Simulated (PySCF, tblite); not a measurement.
# C₃H₇S radical: changes of charge, EPR parameters, electronic excitations, NMR shifts, part 2 of 4

tblite 0.8.0 and PySCF 2.14.0. Atoms count from 0. The steps go on from the part before.

## 9. Vibrational analysis with GFN2-xTB

Job settings and geometry (Å):

```
{"job": {"kind": "ir", "xc": "GFN2-xTB", "basis": "xTB"}, "charge": -1, "multiplicity": 1}
C     -1.346668    -0.044790    -0.060211
C      0.088831    -0.559606    -0.126359
C      1.121259     0.522862     0.171717
S      2.808425    -0.118042     0.078731
H     -1.494813     0.759544    -0.780797
H     -1.563897     0.347727     0.933230
H     -2.061700    -0.839661    -0.280247
H      0.291521    -0.965206    -1.121723
H      0.224027    -1.373314     0.591877
H      1.009196     1.347622    -0.548414
H      0.946478     0.932381     1.178240
```

What it wrote:

```text
mode    cm-1     km/mol
  1     103.7      5.02
  2     217.8      2.70
  3     218.2      4.47
  4     353.4      1.57
  5     747.0      3.68
  6     763.0      2.17
  7     863.1      1.94
  8     923.4     11.64
  9    1030.0      0.20
 10    1064.8      5.16
 11    1094.5      0.11
 12    1220.2      0.06
 13    1236.5     52.59
 14    1274.7      3.32
 15    1332.0      4.45
 16    1399.0      0.85
 17    1487.8     13.14
 18    1503.2      0.63
 19    1512.8      0.05
 20    1518.3      0.02
 21    2804.5     98.17
 22    2845.7     94.45
 23    2947.7     50.20
 24    2963.1     46.26
 25    2973.8    108.01
 26    2996.1     96.47
 27    3005.4     53.41
ZPE 241.642  H(298)-E 258.419  G(298)-E 166.715 kJ/mol  S 307.58 J/(mol K)
```

The strongest bands and the atoms that carry them (share of the mass-weighted mode):

```tsv
cm⁻¹	km/mol	atoms
1236	52.6	H9 37 %, H10 36 %
2804	98.2	H9 46 %, H10 45 %
2846	94.5	H10 48 %, H9 48 %
2948	50.2	H7 45 %, H8 44 %
2963	46.3	H8 36 %, H7 35 %, H6 22 %
2974	108.0	H6 68 %, H8 12 %, H7 12 %
2996	96.5	H5 45 %, H4 43 %
3005	53.4	H4 47 %, H5 46 %
```

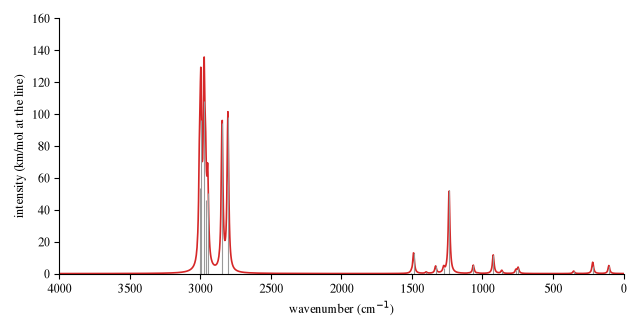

The infrared spectrum from these modes, unscaled. Lines are broadened to a width of 14 cm⁻¹ (Lorentzian).

## 10. Geometry optimisation at PBE0-D3(BJ)/ma-def2-SVP

This step treats C₃H₇S−, `CCC[S-]`.

Settings changed since step 9:

```diff
@@ -1,2 +1,2 @@
-{"job": {"kind": "ir", "xc": "GFN2-xTB", "basis": "xTB"}, "charge": -1, "multiplicity": 1}
+{"job": {"xc": "PBE0", "basis": "ma-def2-SVP", "d3": "d3bj", "grid": 1, "kind": "geom"}, "charge": -1, "multiplicity": 1}
 C     -1.346668    -0.044790    -0.060211
```

What it wrote:

```text
step   0  E = -516.26870066  max force = 0.014700
step   1  E = -516.27011226  max force = 0.002363
step   2  E = -516.27014743  max force = 0.000160
step   3  E = -516.27014865  max force = 0.000077
optimisation converged
```

Wall time 13 s (1 thread of Arm Neoverse V1, shared host); peak memory 0.44 GiB.

The steps of the relaxation:

```tsv
step	energy from step 0 (eV)	largest force component (eV/Å)
0	0.0000	0.7559
1	-0.0384	0.1215
2	-0.0394	0.0082
3	-0.0394	0.0040
```

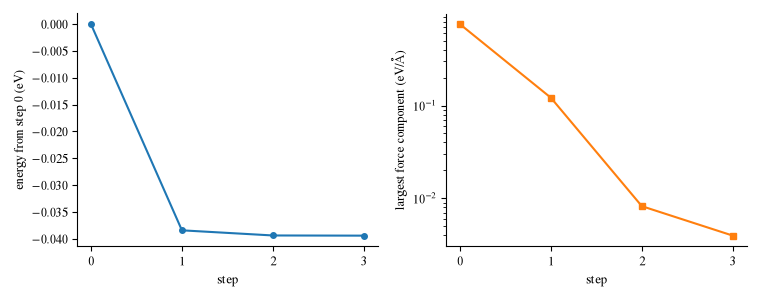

Energy and largest force along the relaxation.

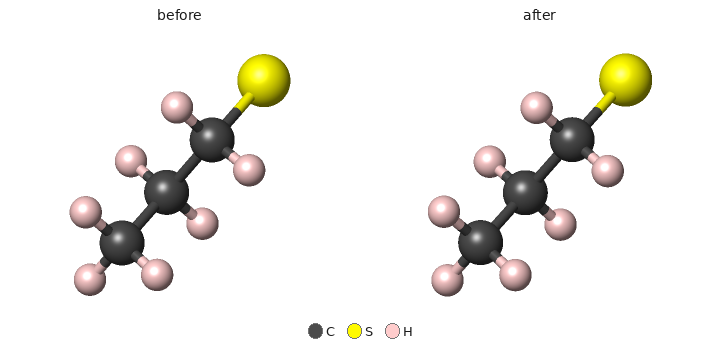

Before and after, at one scale.

Distances of close pairs at the start and the end, largest changes first:

```tsv
bond	before (Å)	after (Å)	change (Å)
C2–S3	1.807	1.822	+0.015
C0–H5	1.090	1.104	+0.014
C0–H4	1.090	1.104	+0.014
C0–H6	1.092	1.104	+0.013
C1–H8	1.094	1.104	+0.011
C1–H7	1.094	1.104	+0.011
C2–H10	1.101	1.109	+0.008
C2–H9	1.101	1.109	+0.008
```

The end geometry stands in the next job.

```tsv
at the end point	value
point group (found at 0.08 Å tolerance)	Cs
rotational constants (GHz, main isotopes)	26.500, 2.362, 2.260
```

## 11. Harmonic vibrations (C3H7S−, CCC[S-]): PBE0-D3(BJ)/ma-def2-SVP

Job settings and geometry (Å):

```
{"job": {"xc": "PBE0", "basis": "ma-def2-SVP", "d3": "d3bj", "grid": 2, "kind": "hessian"}, "charge": -1, "multiplicity": 1}
C     -1.347092    -0.024637    -0.067083
C      0.081904    -0.556397    -0.126709
C      1.149075     0.491031     0.175868
S      2.858216    -0.136971     0.107539
H     -1.500615     0.793539    -0.792348
H     -1.580845     0.382338     0.932304
H     -2.093628    -0.807760    -0.288434
H      0.288940    -0.982750    -1.124129
H      0.207864    -1.392710     0.583339
H      1.018774     1.328740    -0.539201
H      0.936563     0.916119     1.177997
```

What it wrote:

```text
coarse grid: 9224 points
cycle   1  E = -516.1300251246  dE =  4.969e-02  |g| = 4.579e-01  |ddm| = 3.276e+00
cycle   2  E = -516.0584059736  dE =  7.162e-02  |g| = 6.450e-01  |ddm| = 4.712e+01
cycle   3  E = -516.2157853908  dE = -1.574e-01  |g| = 5.900e-02  |ddm| = 4.551e+01
cycle   4  E = -516.2165146622  dE = -7.293e-04  |g| = 3.816e-02  |ddm| = 3.307e-01
cycle   5  E = -516.2169163326  dE = -4.017e-04  |g| = 4.256e-03  |ddm| = 3.623e-01
cycle   6  E = -516.2169220450  dE = -5.712e-06  |g| = 1.070e-03  |ddm| = 9.706e-02
final grid: 82976 points
cycle   7  E = -516.2701694945  dE = -1.301e-05  |g| = 8.151e-03  |ddm| = 4.704e-02
cycle   8  E = -516.2701522133  dE =  1.728e-05  |g| = 1.125e-02  |ddm| = 3.988e-02
cycle   9  E = -516.2701878719  dE = -3.566e-05  |g| = 5.901e-04  |ddm| = 2.318e-02
cycle  10  E = -516.2701879666  dE = -9.475e-08  |g| = 1.648e-04  |ddm| = 2.084e-03
cycle  11  E = -516.2701879737  dE = -7.103e-09  |g| = 2.344e-05  |ddm| = 3.996e-04
cycle  12  E = -516.2701879739  dE = -1.752e-10  |g| = 4.509e-06  |ddm| = 1.197e-04
cycle  13  E = -516.2701879739  dE = -7.731e-12  |g| = 1.285e-06  |ddm| = 3.784e-05
converged SCF energy = -516.2701879739

mode    cm-1
  1     115.2
  2     235.1
  3     236.1
  4     368.6
  5     734.3
  6     757.8
  7     835.9
  8     898.3
  9    1022.0
 10    1052.2
 11    1098.1
 12    1217.3
 13    1218.6
 14    1282.1
 15    1324.1
 16    1368.8
 17    1443.3
 18    1456.4
 19    1458.8
 20    1473.6
 21    2968.2
 22    3004.0
 23    3019.2
 24    3043.9
 25    3088.6
 26    3103.4
 27    3113.3
ZPE 244.858  H(298)-E 261.468  G(298)-E 170.194 kJ/mol  S 306.13 J/(mol K)
```

Wall time 2.3 min (1 thread of Arm Neoverse V1, shared host); peak memory 1.6 GiB.

Zero-point energy 244.86 kJ/mol (xTB gave 241.64).

## 12. Single point (C₃H₇S radical): wB97X-D3(BJ)/ma-def2-TZVP

Geometry: PBE0-D3(BJ)/ma-def2-SVP, that of another charge or spin state.

Settings changed since step 11:

```diff
@@ -1,2 +1,2 @@
-{"job": {"xc": "PBE0", "basis": "ma-def2-SVP", "d3": "d3bj", "grid": 2, "kind": "hessian"}, "charge": -1, "multiplicity": 1}
+{"job": {"kind": "sp", "xc": "wB97X", "basis": "ma-def2-TZVP", "d3": "d3bj", "grid": 2}, "charge": 0, "multiplicity": 2}
 C     -1.347092    -0.024637    -0.067083
```

What it wrote:

```text
coarse grid: 9224 points
cycle   1  E = -516.7909569654  dE =  1.944e-01  |g| = 1.945e-01  |ddm| = 1.546e+00
cycle   2  E = -516.8133017982  dE = -2.234e-02  |g| = 1.491e-01  |ddm| = 3.639e-01
cycle   3  E = -516.8248255094  dE = -1.152e-02  |g| = 3.194e-02  |ddm| = 1.422e-01
cycle   4  E = -516.8262683818  dE = -1.443e-03  |g| = 1.154e-02  |ddm| = 6.655e-02
cycle   5  E = -516.8265890518  dE = -3.207e-04  |g| = 5.105e-03  |ddm| = 3.194e-02
cycle   6  E = -516.8266428228  dE = -5.377e-05  |g| = 1.971e-03  |ddm| = 1.314e-02
cycle   7  E = -516.8266511686  dE = -8.346e-06  |g| = 6.337e-04  |ddm| = 5.615e-03
final grid: 82976 points
cycle   8  E = -516.8206894213  dE = -3.288e-05  |g| = 1.725e-03  |ddm| = 2.440e-02
cycle   9  E = -516.8206902829  dE = -8.616e-07  |g| = 1.243e-03  |ddm| = 2.857e-03
cycle  10  E = -516.8206910029  dE = -7.200e-07  |g| = 1.693e-04  |ddm| = 9.240e-04
cycle  11  E = -516.8206910302  dE = -2.727e-08  |g| = 6.229e-05  |ddm| = 3.262e-04
cycle  12  E = -516.8206910341  dE = -3.868e-09  |g| = 2.703e-05  |ddm| = 9.250e-05
converged SCF energy = -516.8206910341
```

Wall time 14 s (1 thread of Arm Neoverse V1, shared host); peak memory 0.67 GiB.

## 13. Single point (C3H7S−, CCC[S-]): wB97X-D3(BJ)/ma-def2-TZVP

Geometry: PBE0-D3(BJ)/ma-def2-SVP.

Settings changed since step 12:

```diff
@@ -1,2 +1,2 @@
-{"job": {"kind": "sp", "xc": "wB97X", "basis": "ma-def2-TZVP", "d3": "d3bj", "grid": 2}, "charge": 0, "multiplicity": 2}
+{"job": {"kind": "sp", "xc": "wB97X", "basis": "ma-def2-TZVP", "d3": "d3bj", "grid": 2}, "charge": -1, "multiplicity": 1}
 C     -1.347092    -0.024637    -0.067083
```

What it wrote:

```text
coarse grid: 9224 points
cycle   1  E = -516.8169536650  dE =  1.684e-01  |g| = 4.387e-01  |ddm| = 2.162e+00
cycle   2  E = -516.8695416856  dE = -5.259e-02  |g| = 3.450e-01  |ddm| = 1.440e+00
cycle   3  E = -516.8981602175  dE = -2.862e-02  |g| = 3.682e-02  |ddm| = 5.348e-01
cycle   4  E = -516.8985199943  dE = -3.598e-04  |g| = 1.390e-02  |ddm| = 8.147e-02
cycle   5  E = -516.8985894314  dE = -6.944e-05  |g| = 6.751e-03  |ddm| = 4.966e-02
cycle   6  E = -516.8986061456  dE = -1.671e-05  |g| = 1.438e-03  |ddm| = 2.479e-02
cycle   7  E = -516.8986076279  dE = -1.482e-06  |g| = 5.223e-04  |ddm| = 1.825e-02
final grid: 82976 points
cycle   8  E = -516.8926638955  dE = -3.342e-05  |g| = 2.949e-03  |ddm| = 3.827e-02
cycle   9  E = -516.8926649071  dE = -1.012e-06  |g| = 2.313e-03  |ddm| = 6.560e-03
cycle  10  E = -516.8926661239  dE = -1.217e-06  |g| = 2.162e-04  |ddm| = 2.077e-03
cycle  11  E = -516.8926661432  dE = -1.928e-08  |g| = 1.119e-04  |ddm| = 1.232e-03
cycle  12  E = -516.8926661469  dE = -3.736e-09  |g| = 2.523e-05  |ddm| = 3.964e-04
converged SCF energy = -516.8926661469
```

Wall time 6.7 s (1 thread of Arm Neoverse V1, shared host); peak memory 0.64 GiB.

## 14. Single point (C₃H₇S radical): wB97X-D3(BJ)/ma-def2-TZVP in dichloromethane

Geometry: PBE0-D3(BJ)/ma-def2-SVP.

Job settings and geometry (Å):

```
{"job": {"kind": "sp", "xc": "wB97X", "basis": "ma-def2-TZVP", "d3": "d3bj", "grid": 2, "solvent": "dichloromethane"}, "charge": 0, "multiplicity": 2}
C     -1.343521    -0.037133    -0.054509
C      0.076703    -0.578079    -0.125315
C      1.121323     0.488213     0.166984
S      2.831637    -0.048857     0.111968
H     -1.504243     0.773431    -0.783542
H     -1.572013     0.366870     0.944981
H     -2.080763    -0.825448    -0.268691
H      0.272680    -1.005183    -1.122684
H      0.204866    -1.407845     0.589225
H      1.037165     1.338572    -0.536082
H      0.967977     0.939635     1.165637
```

What it wrote:

```text
final grid: 82976 points
cycle   1  E = -516.8165966216  dE = -4.777e-02  |g| = 1.570e-01  |ddm| = 6.803e-01
cycle   2  E = -516.8241177378  dE = -7.521e-03  |g| = 8.866e-02  |ddm| = 2.745e-01
cycle   3  E = -516.8264063557  dE = -2.289e-03  |g| = 6.997e-03  |ddm| = 7.869e-02
cycle   4  E = -516.8264665531  dE = -6.020e-05  |g| = 3.756e-03  |ddm| = 2.275e-02
cycle   5  E = -516.8264814674  dE = -1.491e-05  |g| = 1.298e-03  |ddm| = 1.001e-02
cycle   6  E = -516.8264843288  dE = -2.861e-06  |g| = 3.609e-04  |ddm| = 4.702e-03
cycle   7  E = -516.8264846486  dE = -3.199e-07  |g| = 1.828e-04  |ddm| = 1.455e-03
cycle   8  E = -516.8264846892  dE = -4.057e-08  |g| = 3.883e-05  |ddm| = 4.111e-04
cycle   9  E = -516.8264846924  dE = -3.164e-09  |g| = 9.214e-06  |ddm| = 2.196e-04
converged SCF energy = -516.8264846924
```

Wall time 12 s (1 thread of Arm Neoverse V1, shared host); peak memory 0.72 GiB.

## 15. Single point (C3H7S−, CCC[S-]): wB97X-D3(BJ)/ma-def2-TZVP in dichloromethane

Geometry: PBE0-D3(BJ)/ma-def2-SVP.

Job settings and geometry (Å):

```
{"job": {"kind": "sp", "xc": "wB97X", "basis": "ma-def2-TZVP", "d3": "d3bj", "grid": 2, "solvent": "dichloromethane"}, "charge": -1, "multiplicity": 1}
C     -1.347092    -0.024637    -0.067083
C      0.081904    -0.556397    -0.126709
C      1.149075     0.491031     0.175868
S      2.858216    -0.136971     0.107539
H     -1.500615     0.793539    -0.792348
H     -1.580845     0.382338     0.932304
H     -2.093628    -0.807760    -0.288434
H      0.288940    -0.982750    -1.124129
H      0.207864    -1.392710     0.583339
H      1.018774     1.328740    -0.539201
H      0.936563     0.916119     1.177997
```

What it wrote:

```text
final grid: 82976 points
cycle   1  E = -516.9843388363  dE = -4.400e-03  |g| = 3.233e-02  |ddm| = 6.353e-01
cycle   2  E = -516.9848280299  dE = -4.892e-04  |g| = 1.903e-02  |ddm| = 2.283e-01
cycle   3  E = -516.9849258160  dE = -9.779e-05  |g| = 5.005e-03  |ddm| = 4.814e-02
cycle   4  E = -516.9849465244  dE = -2.071e-05  |g| = 1.172e-03  |ddm| = 4.878e-02
cycle   5  E = -516.9849475380  dE = -1.014e-06  |g| = 4.656e-04  |ddm| = 7.637e-03
cycle   6  E = -516.9849476391  dE = -1.011e-07  |g| = 1.445e-04  |ddm| = 3.226e-03
cycle   7  E = -516.9849476609  dE = -2.186e-08  |g| = 3.201e-05  |ddm| = 3.091e-03
cycle   8  E = -516.9849476620  dE = -1.076e-09  |g| = 1.786e-05  |ddm| = 5.165e-04
converged SCF energy = -516.9849476620
```

It took 7.3 s on 1 thread of Arm Neoverse V1, shared host; peak memory 0.73 GiB.

## 16. Single point (C3H7S− (triplet)): wB97X-D3(BJ)/ma-def2-TZVP

Geometry: PBE0-D3(BJ)/ma-def2-SVP, that of another charge or spin state.

Job settings and geometry (Å):

```
{"job": {"kind": "sp", "xc": "wB97X", "basis": "ma-def2-TZVP", "d3": "d3bj", "grid": 2}, "charge": -1, "multiplicity": 3}
C     -1.343521    -0.037133    -0.054509
C      0.076703    -0.578079    -0.125315
C      1.121323     0.488213     0.166984
S      2.831637    -0.048857     0.111968
H     -1.504243     0.773431    -0.783542
H     -1.572013     0.366870     0.944981
H     -2.080763    -0.825448    -0.268691
H      0.272680    -1.005183    -1.122684
H      0.204866    -1.407845     0.589225
H      1.037165     1.338572    -0.536082
H      0.967977     0.939635     1.165637
```

What it wrote:

```text
coarse grid: 9224 points
cycle   1  E = -516.7325023578  dE =  3.090e-01  |g| = 1.952e-01  |ddm| = 1.016e+02
cycle   2  E = -516.7709337425  dE = -3.843e-02  |g| = 1.327e-01  |ddm| = 9.907e+01
cycle   3  E = -516.7829037396  dE = -1.197e-02  |g| = 3.648e-02  |ddm| = 4.563e+01
cycle   4  E = -516.7867906228  dE = -3.887e-03  |g| = 1.894e-02  |ddm| = 5.826e+01
cycle   5  E = -516.7884628956  dE = -1.672e-03  |g| = 1.096e-02  |ddm| = 5.036e+01
cycle   6  E = -516.7891473560  dE = -6.845e-04  |g| = 4.898e-03  |ddm| = 3.771e+01
cycle   7  E = -516.7894345671  dE = -2.872e-04  |g| = 2.422e-03  |ddm| = 3.259e+01
cycle   8  E = -516.7895136128  dE = -7.905e-05  |g| = 1.477e-03  |ddm| = 1.612e+01
cycle   9  E = -516.7895433899  dE = -2.978e-05  |g| = 8.190e-04  |ddm| = 1.019e+01
cycle  10  E = -516.7895549538  dE = -1.156e-05  |g| = 5.282e-04  |ddm| = 4.878e+00
cycle  11  E = -516.7895593914  dE = -4.438e-06  |g| = 4.156e-04  |ddm| = 1.349e+00
final grid: 82976 points
cycle  12  E = -516.7834636493  dE = -4.044e-05  |g| = 1.993e-03  |ddm| = 1.444e+00
cycle  13  E = -516.7834695162  dE = -5.867e-06  |g| = 1.553e-03  |ddm| = 9.769e-01
cycle  14  E = -516.7834727818  dE = -3.266e-06  |g| = 5.825e-04  |ddm| = 9.679e-01
cycle  15  E = -516.7834770825  dE = -4.301e-06  |g| = 5.119e-04  |ddm| = 1.747e+00
cycle  16  E = -516.7834818388  dE = -4.756e-06  |g| = 4.061e-04  |ddm| = 2.493e+00
cycle  17  E = -516.7834896925  dE = -7.854e-06  |g| = 1.923e-04  |ddm| = 6.832e+00
cycle  18  E = -516.7834907072  dE = -1.015e-06  |g| = 1.304e-04  |ddm| = 2.153e+00
cycle  19  E = -516.7834911180  dE = -4.108e-07  |g| = 9.952e-05  |ddm| = 1.193e+00
cycle  20  E = -516.7834914571  dE = -3.391e-07  |g| = 6.797e-05  |ddm| = 9.462e-01
cycle  21  E = -516.7834916134  dE = -1.563e-07  |g| = 4.725e-05  |ddm| = 3.543e-01
cycle  22  E = -516.7834916935  dE = -8.009e-08  |g| = 3.222e-05  |ddm| = 3.141e-01
cycle  23  E = -516.7834917277  dE = -3.425e-08  |g| = 1.651e-05  |ddm| = 2.098e-01
cycle  24  E = -516.7834917366  dE = -8.939e-09  |g| = 8.363e-06  |ddm| = 1.172e-01
converged SCF energy = -516.7834917366
```

It took 23 s on 1 thread of Arm Neoverse V1, shared host; peak memory 0.64 GiB.

(Part 2 of 4 ends here.)
